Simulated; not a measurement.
# Honeycomb InAs monolayer in a perpendicular field

Wanted: the out-of-plane response of the honeycomb InAs monolayer. A positive field points along +c.

Program: an electronic-structure code. Level of theory: plane-wave DFT, PBE-D3(BJ), built-in PAW. Results are calculated unless marked as measured.

### Step 1. The starting structure

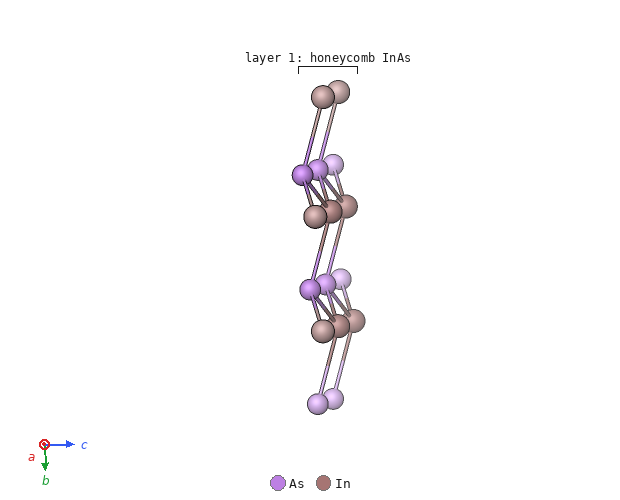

The cell as given, from the side, with the c axis across the page (arsenic purple, indium brown). 2×2×1 cells are drawn. Some periodic images of atoms are drawn too.

The cell holds 2 atoms: 1 As and 1 In. Cell: a = 4.360 Å, b = 4.360 Å, c = 32.360 Å, α = 90.0°, β = 90.0°, γ = 120.0°. Vacuum lies along c.

### Step 2. Relaxing the slab

The starting cell is a guess, so the in-plane lattice and the atoms are relaxed first, with the slab cut off from its images along the normal.

input.yaml reads:

```yaml
crystal:
  lattice:
    - [4.36, 0.0, 0.0]
    - [-2.18, 3.7758707605, 0.0]
    - [0.0, 0.0, 32.3600000015]
  atoms:
    - { symbol: As, position: [0.6666666667, 0.3333333333, 0.4898022249] }
    - { symbol: In, position: [0.3333333333, 0.6666666667, 0.5101977751] }
  periodic: [true, true, false]
kpoints:
  mp_grid: { grid: [12, 12, 1] }
hamiltonian:
  xc: pbe
  dispersion: d3bj
scf:
  occupations: { method: fermi_dirac, width: 0.05 }
  convergence: { dr2_threshold: 1.0e-09 }
relax:
  f_tol: 0.004
  max_steps: 90
  cell: {}
output:
  write_potential: true
  write_density: true
  volumetric_format: npy
```

The run is started by

```console
$ dft run input.yaml --threads 2 --pin off --max-ram 3072MiB --backend cpu --events-out ev --progress --plain --runs-dir out
```

Numbers of over 12 decimals in the logs are rounded to 6 here.

What it wrote:

```text
Warning: relax.cell: scf.convergence.dr2_threshold = 1e-9 eV is looser than the 1.76001182579e-10 eV advised for a relaxation that steers and ends on the stress (1e-10 eV for each atom of the cell: 2, times the square of relax.cell.stress_2d_tol = 0.05 N/m over 10.7 Å (the atoms' height at the walk's start and 5 Å past either face), 4.690e-2 GPa, over a crystal's default 0.05). What an SCF threshold leaves in a stress goes as its square root, and in the free energy as the threshold itself, and one threshold admits the most on a small cell: [figures from the program's tests cut] Set scf.convergence.dr2_threshold to 1.76001182579e-10 eV or tighter. [rest of the remark cut]
Engine: dft, aarch64-unknown-linux-gnu
Pseudopotentials: kind: paw
Pseudopotential: As, paw, valence charge 15, recommended cutoff 420 eV (normal), As.paw
Pseudopotential: In, paw, valence charge 13, recommended cutoff 420 eV (normal), In.paw
Functional definition: PBE
  parameter kappa = 0.804
  parameter beta = 0.066725
  exchange = pbe_x(kappa = kappa, mu = beta*pi^2/3)
  correlation = pbe_c(beta = beta)
Crystal: 2 atoms, lattice volume = 532.736 Å³
Basis set: ecut = 420 eV, 10507 PW (Γ), exchange–correlation on 60×60×450 points (8 copies of the dense FFT grid, shifted against one another)
Bands: 18, of which v1, the nominal top of the filled ones, is band 14 counted from 1 (13 counted from 0)
Symmetry: 6 space group operations
Space group: P3m1 (ITA 156), of the structure as read, at distance tolerance 8.1e-5 Å
k-points: 19 of 144 (time reversal used)
Non-local potential: As, projectors of the file, l = 0: 2, l = 1: 2, l = 2: 3, l = 3: 1
Non-local potential: In, projectors of the file, l = 0: 2, l = 1: 2, l = 2: 2, l = 3: 2
PAW form: soft (Blöchl's): semilocal exchange-correlation on the pseudo side does not see the compensation charge
PAW one-centre angular grid: As, 590 points (default); XC on 64 Gauss nodes
PAW one-centre angular grid: In, 590 points (default); XC on 64 Gauss nodes
Initial density: superposition of atomic densities (neutral atoms: chi_scale 0, normalization atom), corrected by the library's trained network
Initial wavefunctions: pseudopotential atomic-orbital guess
Functional: x = pbe(κ = 0.804, μ = 0.219515), c = pbe(β = 0.066725)
SCF iter   1: F=—  HF=-10453.926048 eV  |F-HF|=—  |Δ(HF+E_count)|=         —  Δρ=1.32e-3  dr2=1.51e-2  ethr=1.77e-3  ⟨swp⟩=10.1  Hψ=2381  notcnv=0
preconditioner: auto → Resta (q_TF=auto, 1.670 Å⁻¹)  ε∞=1.3  [insulator: Δε(μ)=0.758 eV  Ē_g=13.574 eV  σ=0.050 eV  W_gap=1.00  n_scr=22 (ndim 8)  ℏωp=6.8 eV  f_vac=0.841  D(μ)=0.00/eV (n_scr^D=0)  ε∞_Penn≈1.3  vacuum switching on, ρ_ref=1.3e-2 e/Å³]
SCF iter   2: F=—  HF=-10453.927822 eV  |F-HF|=—  |Δ(HF+E_count)|=   1.77e-3  Δρ=5.68e-4  dr2=4.61e-3  ethr=5.38e-5  ⟨swp⟩=3.5  Hψ=793  notcnv=0
SCF iter   3: F=—  HF=-10453.929316 eV  |F-HF|=—  |Δ(HF+E_count)|=   1.49e-3  Δρ=4.13e-4  dr2=5.10e-3  ethr=1.65e-5  ⟨swp⟩=2.7  Hψ=631  notcnv=0
SCF iter   4: F=—  HF=-10453.928959 eV  |F-HF|=—  |Δ(HF+E_count)|=   3.57e-4  Δρ=1.33e-4  dr2=1.20e-4  ethr=1.65e-5  ⟨swp⟩=3.1  Hψ=538  notcnv=0
SCF iter   5: F=—  HF=-10453.929179 eV  |F-HF|=—  |Δ(HF+E_count)|=   2.20e-4  Δρ=3.03e-5  dr2=6.24e-6  ethr=4.30e-7  ⟨swp⟩=3.3  Hψ=697  notcnv=0
SCF iter   6: F=—  HF=-10453.929192 eV  |F-HF|=—  |Δ(HF+E_count)|=   1.30e-5  Δρ=1.00e-5  dr2=5.02e-7  ethr=2.23e-8  ⟨swp⟩=3.5  Hψ=759  notcnv=0
SCF iter   7: F=—  HF=-10453.929207 eV  |F-HF|=—  |Δ(HF+E_count)|=   1.53e-5  Δρ=3.18e-6  dr2=5.48e-8  ethr=1.79e-9  ⟨swp⟩=2.6  Hψ=685  notcnv=0
SCF iter   8: F=—  HF=-10453.929207 eV  |F-HF|=—  |Δ(HF+E_count)|=   1.33e-8  Δρ=7.25e-7  dr2=3.62e-9  ethr=1.96e-10  ⟨swp⟩=3.1  Hψ=734  notcnv=0
SCF iter   9: F=-10453.929207 eV  HF=-10453.929207 eV  |F-HF|=8.99e-10  |Δ(HF+E_count)|=   2.26e-8  Δρ=2.75e-7  dr2=4.20e-10  ethr=3.57e-12  ⟨swp⟩=10.9  Hψ=2247  notcnv=0
SCF 1 converged in 9 iterations: F = -10453.929207 eV  dr2 = 4.20e-10
  greatest PAW one-centre occupation: 0.999 electrons in one spin orbital (limit 2), on the As atom at site 0 (counted from 0), in its partial waves of l = 2
relax step   1: F+E_penalty+E_count = -10453.92920693 eV  Δ(F+E_penalty+E_count) = +0.000e0 eV  max|allowed force component| = 1.627e-2 eV/Å  Δτ_max = 0.0000 Å  P = -0.305 N/m  Ω = 532.736 Å³  fix = [c, alpha, beta]  reactions: c +0.000 N/m  (9 SCF iters, accepted)
Crystal: 2 atoms, lattice volume = 529.272 Å³
Basis set: ecut = 420 eV, 10435 PW (Γ), exchange–correlation on 60×60×450 points (8 copies of the dense FFT grid, shifted against one another)
Initial density: handed on by an earlier stage of this run
Initial wavefunctions: those handed on with the density
iter 1 solved again at ethr=9.00e-7 eV; its pass at ethr=3.10e-3 eV (dr2=2.52e-4 eV) is discarded
SCF iter   1: F=—  HF=-10453.930719 eV  |F-HF|=—  |Δ(HF+E_count)|=         —  Δρ=1.17e-4  dr2=2.26e-4  ethr=9.00e-7  ⟨swp⟩=3.1  Hψ=2371  notcnv=0
preconditioner: auto → Resta (q_TF=auto, 1.672 Å⁻¹)  ε∞=1.3  [insulator: Δε(μ)=0.837 eV  Ē_g=13.661 eV  σ=0.050 eV  W_gap=1.00  n_scr=22 (ndim 8)  ℏωp=6.8 eV  f_vac=0.839  D(μ)=0.00/eV (n_scr^D=0)  ε∞_Penn≈1.3  vacuum switching on, ρ_ref=1.4e-2 e/Å³]
SCF iter   2: F=—  HF=-10453.930690 eV  |F-HF|=—  |Δ(HF+E_count)|=   2.91e-5  Δρ=7.89e-5  dr2=1.68e-4  ethr=8.06e-7  ⟨swp⟩=2.6  Hψ=542  notcnv=0
SCF iter   3: F=—  HF=-10453.930663 eV  |F-HF|=—  |Δ(HF+E_count)|=   2.73e-5  Δρ=3.37e-5  dr2=1.84e-5  ethr=6.01e-7  ⟨swp⟩=3.1  Hψ=527  notcnv=0
SCF iter   4: F=—  HF=-10453.930658 eV  |F-HF|=—  |Δ(HF+E_count)|=   4.85e-6  Δρ=1.33e-5  dr2=9.91e-7  ethr=6.57e-8  ⟨swp⟩=2.4  Hψ=481  notcnv=0
SCF iter   5: F=—  HF=-10453.930673 eV  |F-HF|=—  |Δ(HF+E_count)|=   1.57e-5  Δρ=3.80e-6  dr2=7.49e-8  ethr=3.54e-9  ⟨swp⟩=2.6  Hψ=541  notcnv=0
SCF iter   6: F=—  HF=-10453.930674 eV  |F-HF|=—  |Δ(HF+E_count)|=   4.30e-8  Δρ=7.23e-7  dr2=2.50e-9  ethr=2.68e-10  ⟨swp⟩=3.1  Hψ=651  notcnv=0
SCF iter   7: F=-10453.930674 eV  HF=-10453.930674 eV  |F-HF|=7.19e-10  |Δ(HF+E_count)|=   2.53e-9  Δρ=1.93e-7  dr2=3.53e-10  ethr=3.57e-12  ⟨swp⟩=10.5  Hψ=2292  notcnv=0
SCF 2 converged in 7 iterations: F = -10453.930674 eV  dr2 = 3.53e-10
relax step   2: F+E_penalty+E_count = -10453.93067352 eV  Δ(F+E_penalty+E_count) = -1.467e-3 eV  max|allowed force component| = 1.358e-4 eV/Å  Δτ_max = 0.0010 Å  P = -0.115 N/m  Ω = 529.272 Å³  energy of the carried Pulay correction = +7.420e-5 eV  fix = [c, alpha, beta]  reactions: c -0.000 N/m  (7 SCF iters, accepted)
Crystal: 2 atoms, lattice volume = 526.729 Å³
Basis set: ecut = 420 eV, 10351 PW (Γ), exchange–correlation on 60×60×450 points (8 copies of the dense FFT grid, shifted against one another)
iter 1 solved again at ethr=6.96e-7 eV; its pass at ethr=3.10e-3 eV (dr2=1.95e-4 eV) is discarded
SCF iter   1: F=—  HF=-10453.931002 eV  |F-HF|=—  |Δ(HF+E_count)|=         —  Δρ=1.16e-4  dr2=1.73e-4  ethr=6.96e-7  ⟨swp⟩=3.0  Hψ=2458  notcnv=0
preconditioner: auto → none  [insulator: Δε(μ)=0.865 eV  Ē_g=13.666 eV  σ=0.050 eV  W_gap=1.00  n_scr=16 (ndim 8)  ℏωp=6.9 eV  f_vac=0.839  D(μ)=0.00/eV (n_scr^D=0)  ε∞_Penn≈1.3]
SCF iter   2: F=—  HF=-10453.930982 eV  |F-HF|=—  |Δ(HF+E_count)|=   1.93e-5  Δρ=8.94e-5  dr2=1.92e-4  ethr=6.19e-7  ⟨swp⟩=2.8  Hψ=539  notcnv=0
SCF iter   3: F=—  HF=-10453.930956 eV  |F-HF|=—  |Δ(HF+E_count)|=   2.68e-5  Δρ=4.04e-5  dr2=3.60e-5  ethr=6.19e-7  ⟨swp⟩=3.2  Hψ=560  notcnv=0
SCF iter   4: F=—  HF=-10453.930948 eV  |F-HF|=—  |Δ(HF+E_count)|=   8.01e-6  Δρ=1.60e-5  dr2=2.64e-6  ethr=1.29e-7  ⟨swp⟩=2.0  Hψ=436  notcnv=0
SCF iter   5: F=—  HF=-10453.930961 eV  |F-HF|=—  |Δ(HF+E_count)|=   1.37e-5  Δρ=4.92e-6  dr2=2.44e-7  ethr=9.42e-9  ⟨swp⟩=2.1  Hψ=508  notcnv=0
SCF iter   6: F=—  HF=-10453.930961 eV  |F-HF|=—  |Δ(HF+E_count)|=   1.23e-8  Δρ=7.71e-7  dr2=1.94e-9  ethr=8.72e-10  ⟨swp⟩=2.9  Hψ=559  notcnv=0
SCF iter   7: F=-10453.930961 eV  HF=-10453.930961 eV  |F-HF|=3.09e-11  |Δ(HF+E_count)|=   1.63e-9  Δρ=1.68e-7  dr2=1.28e-10  ethr=3.57e-12  ⟨swp⟩=11.0  Hψ=2436  notcnv=0
SCF 3 converged in 7 iterations: F = -10453.930961 eV  dr2 = 1.28e-10
relax step   3: F+E_penalty+E_count = -10453.93096139 eV  Δ(F+E_penalty+E_count) = -2.879e-4 eV  max|allowed force component| = 9.786e-3 eV/Å  Δτ_max = 0.0053 Å  P = -0.001 N/m  Ω = 526.729 Å³  energy of the carried Pulay correction = +1.290e-4 eV  fix = [c, alpha, beta]  reactions: c -0.000 N/m  (7 SCF iters, accepted)
[...]
relax step   4: F+E_penalty+E_count = -10453.93096364 eV  Δ(F+E_penalty+E_count) = -2.245e-6 eV  max|allowed force component| = 9.078e-3 eV/Å  Δτ_max = 0.0040 Å  P = +0.020 N/m  Ω = 526.829 Å³  energy of the carried Pulay correction = +1.268e-4 eV  fix = [c, alpha, beta]  reactions: c +0.000 N/m  (6 SCF iters, accepted)
[...]
relax step   5: F+E_penalty+E_count = -10453.93097829 eV  Δ(F+E_penalty+E_count) = -1.465e-5 eV  max|allowed force component| = 4.332e-5 eV/Å  Δτ_max = 0.0016 Å  P = -0.000 N/m  Ω = 526.977 Å³  energy of the carried Pulay correction = +1.236e-4 eV  fix = [c, alpha, beta]  reactions: c -0.000 N/m  (7 SCF iters, accepted)
Initial wavefunctions: pseudopotential atomic-orbital guess (no wavefunctions were taken with the density)
iter 1 solved again at ethr=1.53e-7 eV; its pass at ethr=3.10e-3 eV (dr2=4.28e-5 eV) is discarded
SCF iter   1: F=—  HF=-10453.930837 eV  |F-HF|=—  |Δ(HF+E_count)|=         —  Δρ=5.45e-6  dr2=3.01e-8  ethr=1.53e-7  ⟨swp⟩=5.9  Hψ=3744  notcnv=0
preconditioner: auto → none  [insulator: Δε(μ)=0.857 eV  Ē_g=13.664 eV  σ=0.050 eV  W_gap=1.00  n_scr=16 (ndim 8)  ℏωp=6.9 eV  f_vac=0.839  D(μ)=0.00/eV (n_scr^D=0)  ε∞_Penn≈1.3]
SCF iter   2: F=—  HF=-10453.930853 eV  |F-HF|=—  |Δ(HF+E_count)|=   1.59e-5  Δρ=2.49e-6  dr2=7.85e-9  ethr=1.07e-10  ⟨swp⟩=3.4  Hψ=822  notcnv=0
SCF iter   3: F=—  HF=-10453.930853 eV  |F-HF|=—  |Δ(HF+E_count)|=   8.81e-9  Δρ=8.82e-7  dr2=1.14e-8  ethr=2.80e-11  ⟨swp⟩=3.1  Hψ=571  notcnv=0
SCF iter   4: F=—  HF=-10453.930853 eV  |F-HF|=—  |Δ(HF+E_count)|=  6.86e-10  Δρ=5.08e-7  dr2=4.24e-9  ethr=2.80e-11  ⟨swp⟩=2.3  Hψ=527  notcnv=0
SCF iter   5: F=-10453.930853 eV  HF=-10453.930853 eV  |F-HF|=1.91e-10  |Δ(HF+E_count)|=  4.06e-10  Δρ=1.74e-7  dr2=3.31e-10  ethr=3.57e-12  ⟨swp⟩=12.4  Hψ=2772  notcnv=0
SCF 6 converged in 5 iterations: F = -10453.930853 eV  dr2 = 3.31e-10
relax step   6: F+E_penalty+E_count = -10453.93085260 eV  Δ(F+E_penalty+E_count) = +1.257e-4 eV  max|allowed force component| = 6.179e-5 eV/Å  Δτ_max = 0.0000 Å  P = +0.000 N/m  Ω = 526.977 Å³  fix = [c, alpha, beta]  reactions: c +0.000 N/m  stress off target by 2.00e-5 N/m on what of the cell is left free  SCF on the basis re-selected at this cell (its energy is not comparable with the rows above)  (5 SCF iters)
basis re-selected at this cell: Δ(F+E_penalty+E_count) = +1.257e-4 eV, ΔP = +0.000 N/m vs the last step (what re-selecting the basis moved, of the pressure what is left beyond the Pulay correction that the steps carried, after the strain that the cell walked since its last selection, with what the two solves' SCF thresholds leave and, on support functions, any second-order correction that the steps lacked; it is no m [...]
SCF converged after 5 iterations
Free energy (F): -10453.930853 eV
Harris-Foulkes:  -10453.930853 eV  (|F-HF|=1.91e-10)
Internal energy: -10453.930847 eV  (E = F + TS)
E sigma→0 (E₀):  -10453.930850 eV
Entropy (-TS):   -0.000006 eV (-0.003 meV/atom)
Fermi energy:    -4.538664 eV
--- Per-component energies (eV) ---
  E_band       = -655.326181
  E_kinetic    = 344.104837
  E_local      = -35359.134576  (includes V_loc(G=0)·N_el)
  E_nonlocal   = -303.948409
  E_hartree    = 17455.197287
  E_xc         = -293.434526
  E_vxc        = -176.895216  (∫ρ·V_xc dr)
  E_paw        = -5989.164244  (= ΣΔE_a)
  E_vpaw       = -69.847723  (= ΣTr[D̂ρ^β])
  E_aug_tail   = 0.000034  (compensation charges beyond the density's cutoff)
  E_ewald      = 13692.715064
  E_disp       = -0.266315  (pairwise vdW)
  E_smearing   = -0.000006  (= −TS)
  E_closure    = -0.000000  (closes the sum)
  Σ components = -10453.930853   (vs F -10453.930853, Δ=0.00e0)
--- Forces (eV/Å), atoms counted from 1 ---
  atom   1  As     0.00000000     0.00000000    -0.00005823
  atom   2  In     0.00000000    -0.00000000     0.00006536
  max |Σ_I F_I| component: 7.13e-6 eV/Å
--- 2D stress c σ (N/m, compression-positive) ---
        0.000020      -0.000000       0.000000
       -0.000000       0.000020       0.000000
        0.000000       0.000000       0.000000
  P = ½ c Tr σ = 0.0000 N/m
--- Band table (eV; the first three rows and the last of 19) ---
  k-point 0: bands = [... 10 lower, -15.4007, -7.2830, -5.0037, -5.0037, -4.1472, -1.8120, -0.3657, -0.0025]
  k-point 1: bands = [... 10 lower, -15.3473, -7.3411, -5.6208, -5.1164, -3.5242, -1.7355, -0.3046, -0.1843]
  k-point 2: bands = [... 10 lower, -15.1926, -7.7020, -6.1433, -5.3915, -2.9123, -1.6047, -0.3448, -0.0460]
  k-point 18: bands = [... 10 lower, -14.1464, -10.0104, -7.5726, -5.0435, -3.2191, 0.0846, 0.7357, 1.2109]
  the weakly bound empty levels are not read free of the cell's end (no_gap_told)
--- Relaxed structure (5 steps of the walk, 5 accepted, 1 SCFs on fresh bases) ---
  F+E_penalty+E_count = -10453.93085260 eV   max|allowed force component| = 6.179e-5 eV/Å   (the final SCF, on the basis selected at the relaxed cell)
  cell:  # Å, volume = 526.9774 Å³
    - [4.336371, 0, 0]
    - [-2.168185, 3.755407, 0]
    - [0, 0, 32.3600000015]
  atoms:
    - { symbol: As, position: [0.666667, 0.333333, 0.489681] }
    - { symbol: In, position: [0.333333, 0.666667, 0.510319] }
```

The job ended after 50 s (2 threads of Arm Neoverse V1, shared host; peak memory 0.69 GiB; 99 s of CPU time).

The steps of the relaxation:

```
step  energy less that of the first step (eV)  largest force component (eV/Å)  volume (Å³)
   1                                   0.0000                          0.0163       532.74
   2                                  -0.0015                          0.0001       529.27
   3                                  -0.0018                          0.0098       526.73
   4                                  -0.0018                          0.0091       526.83
   5                                  -0.0018                          0.0000       526.98
  6*                                  -0.0016                          0.0001       526.98
```

Relaxation steps marked * repeat the geometry before them on a plane-wave basis chosen anew for their cell, so energy and pressure can jump there.

The run keeps the 6 symmetry operations that it works with, so distortions that break them were not tested.

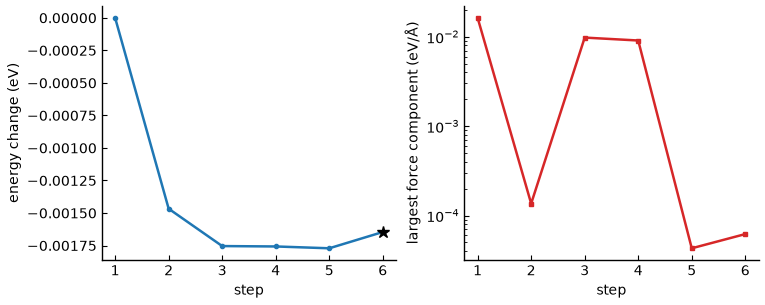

Energy and largest force along the relaxation. Stars mark steps on a basis chosen anew.

```
cell as run  before  after  change
      a (Å)   4.360  4.336  -0.5 %
      b (Å)   4.360  4.336  -0.5 %
```

The relaxed structure:

```xyz
2
Lattice="4.3364 0.0000 0.0000 -2.1682 3.7554 0.0000 0.0000 0.0000 32.3600" Properties=species:S:1:pos:R:3
As    2.1682    1.2518   15.8461
In    0.0000    2.5036   16.5139
```

The lattice constant a goes from 4.360 to 4.336 Å.

(Continued in part 2 of 2.)

[Logs are printed without paths, hosts, clocks, repeated set-up lines and the standing remarks that a program may print on its own settings, such as how far it seeks lower states.]

[Hosts, paths, dates, database ids (printed as entryN), source tags and the programs' standing remarks are cut or masked in the printed files.]

[Maps of the electrostatic potential energy from the program leave out the sawtooth potential of an applied field or a dipole correction, so their vacuum need not be flat; planar profiles and work functions include it.]
